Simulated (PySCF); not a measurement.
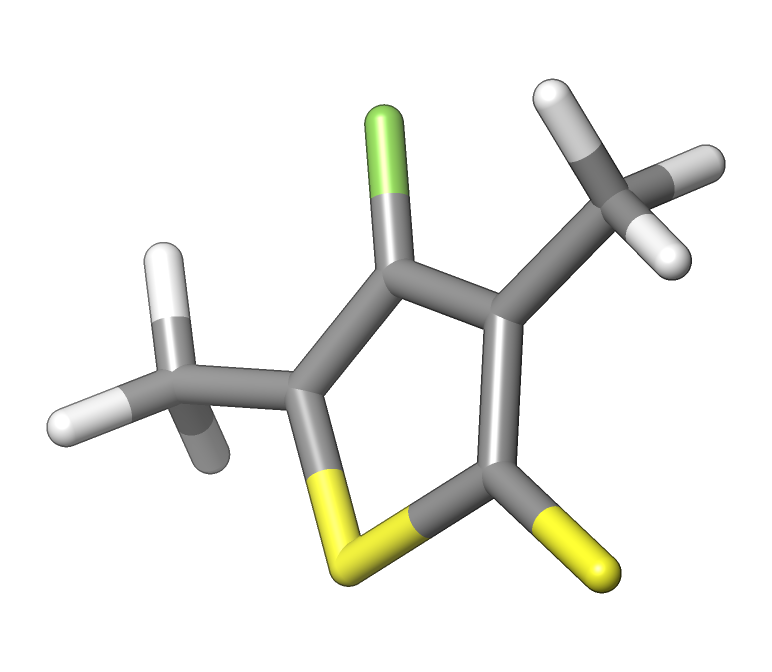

Every bond is drawn as one stick, whatever its order. Colours: carbon grey, sulfur yellow, fluorine green, hydrogen white.

The species has charge −1 and is a spin singlet. The computed structure is the end point of a GFN2-xTB optimisation. No frequency run is at hand to confirm it as a minimum.

Describe the molecule.

The species is C₆H₆FS₂⁻. SMILES: `Cc1sc([S-])c(C)c1F`. Independent rings (smallest set): 1 of 5 members, 1 of them aromatic. Among its groups: C–F bond. Coordination: 2 C tetrahedral; 4 C trigonal planar; 1 S bent.

More results for the same structure follow; atom numbers are the same in all pictures, views and colours differ.

**NMR shielding**

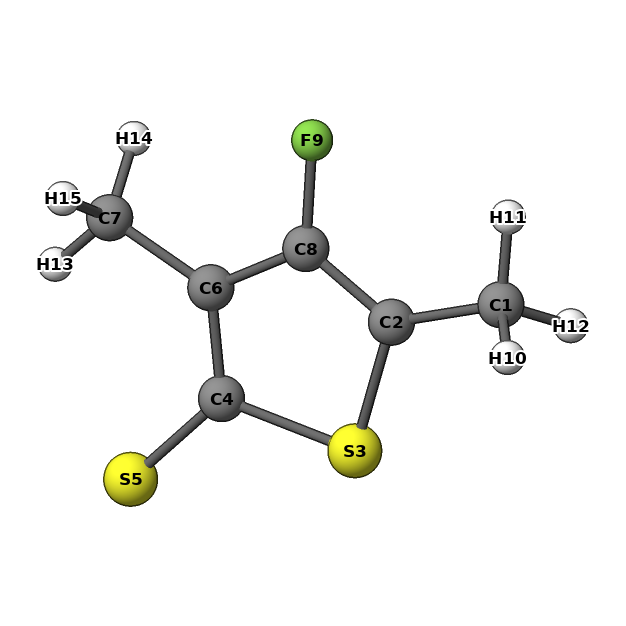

The questions are on isotropic NMR shieldings of the C atoms. No frequency run is at hand to confirm it as a minimum. Level of theory: GIAO PBE0/pcSseg-1 NMR shielding, non-relativistic, gas phase (PySCF 2.14.0).

> Which C atom is the most shielded (lowest chemical shift)?

C1 (174.1 ppm).

> Which C atom is the least shielded (highest chemical shift)?

C4 (7.6 ppm).

> How wide is the range of C shifts?

166.5 ppm.

List the isotropic NMR shieldings of the C atoms.

```tsv
atom	σ (ppm)
C1	174.1
C2	90.5
C4	7.6
C6	75.7
C7	173.1
C8	24.0
```

**Charges**

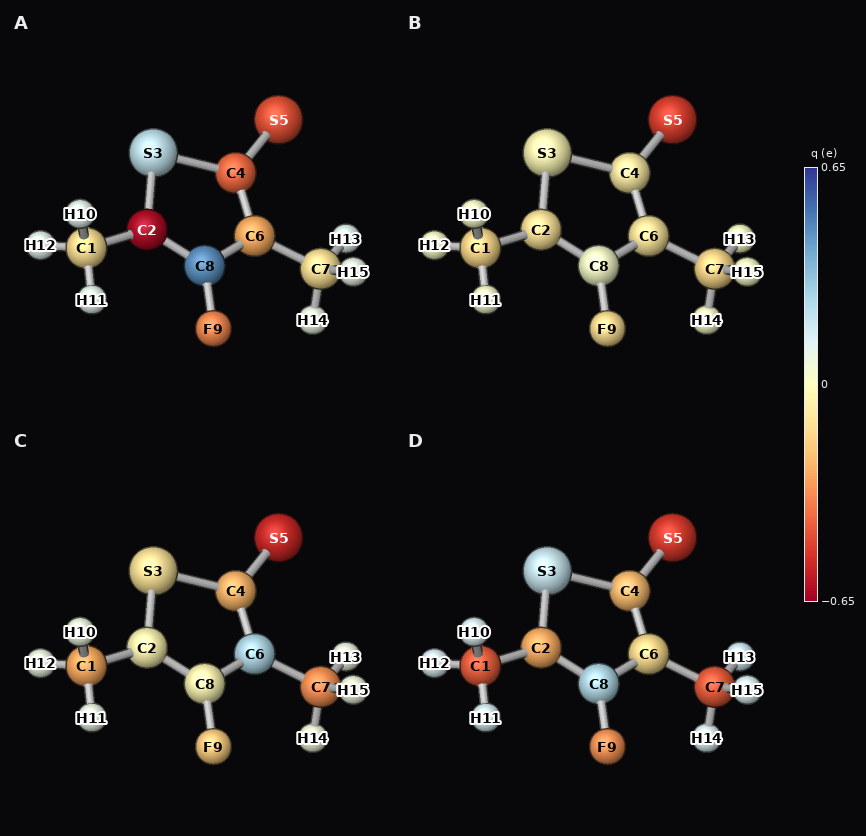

Atomic charges of one calculation by 4 schemes, on one colour scale. No frequency run is at hand to confirm it as a minimum. Computed with PBE0/pcSseg-1 (PySCF 2.14.0).

> The schemes are ESP-fitted, Hirshfeld, IAO, Mulliken. Which panel shows which?

A Mulliken, B Hirshfeld, C ESP-fitted, D IAO.

List the charges (e), one line for each set of equivalent atoms.

```json
{"atom": "C1", "Mulliken": "−0.12", "Hirshfeld": "−0.14", "ESP-fitted": "−0.26", "IAO": "−0.42"}
{"atom": "C2", "Mulliken": "−0.61", "Hirshfeld": "−0.10", "ESP-fitted": "−0.03", "IAO": "−0.25"}
{"atom": "S3", "Mulliken": "0.20", "Hirshfeld": "−0.02", "ESP-fitted": "−0.10", "IAO": "0.18"}
{"atom": "C4", "Mulliken": "−0.39", "Hirshfeld": "−0.07", "ESP-fitted": "−0.23", "IAO": "−0.21"}
{"atom": "S5", "Mulliken": "−0.44", "Hirshfeld": "−0.49", "ESP-fitted": "−0.54", "IAO": "−0.49"}
{"atom": "C6", "Mulliken": "−0.26", "Hirshfeld": "−0.09", "ESP-fitted": "0.24", "IAO": "−0.13"}
{"atom": "C7", "Mulliken": "−0.11", "Hirshfeld": "−0.14", "ESP-fitted": "−0.31", "IAO": "−0.42"}
{"atom": "C8", "Mulliken": "0.45", "Hirshfeld": "0.03", "ESP-fitted": "−0.03", "IAO": "0.23"}
{"atom": "F9", "Mulliken": "−0.33", "Hirshfeld": "−0.12", "ESP-fitted": "−0.17", "IAO": "−0.31"}
{"atom": "H10", "Mulliken": "0.10", "Hirshfeld": "0.02", "ESP-fitted": "0.07", "IAO": "0.13"}
{"atom": "H11", "Mulliken": "0.10", "Hirshfeld": "0.03", "ESP-fitted": "0.08", "IAO": "0.14"}
{"atom": "H12", "Mulliken": "0.10", "Hirshfeld": "0.02", "ESP-fitted": "0.08", "IAO": "0.13"}
{"atom": "H13", "Mulliken": "0.12", "Hirshfeld": "0.02", "ESP-fitted": "0.07", "IAO": "0.16"}
{"atom": "H14", "Mulliken": "0.09", "Hirshfeld": "0.02", "ESP-fitted": "0.06", "IAO": "0.12"}
{"atom": "H15", "Mulliken": "0.09", "Hirshfeld": "0.02", "ESP-fitted": "0.07", "IAO": "0.12"}
```

**Quadrupole coupling**

No frequency run is at hand to confirm it as a minimum. Electric field gradients from the ground-state density, PBE0/pcSseg-1 (PySCF 2.14.0), non-relativistic apart from any core potentials.

Give the largest field-gradient component, the quadrupole coupling constant and the asymmetry for 33S at S3 (Q = −67.81 mb), 33S at S5 (Q = −67.81 mb), 2H at H10 (Q = 2.86 mb), 2H at H11 (Q = 2.86 mb).

| atom | V_zz (a.u.) | e²qQ/h (MHz) | η |
| --- | --- | --- | --- |
| S3 | 2.007 | −32.0 | 0.97 |
| S5 | 2.325 | −37.0 | 0.39 |
| H10 | 0.309 | 0.208 | 0.01 |
| H11 | 0.314 | 0.211 | 0.02 |

Mulliken values depend strongly on the basis set and can even reverse the polarity of a bond.

Run time: a run of the PBE0/pcSseg-1 NMR shielding calculation behind this (15 atoms in its input) took 35 s (wall time) on one thread of Intel Xeon at 2.6 GHz, with a peak memory of 0.87 GiB. The host was shared with other jobs.
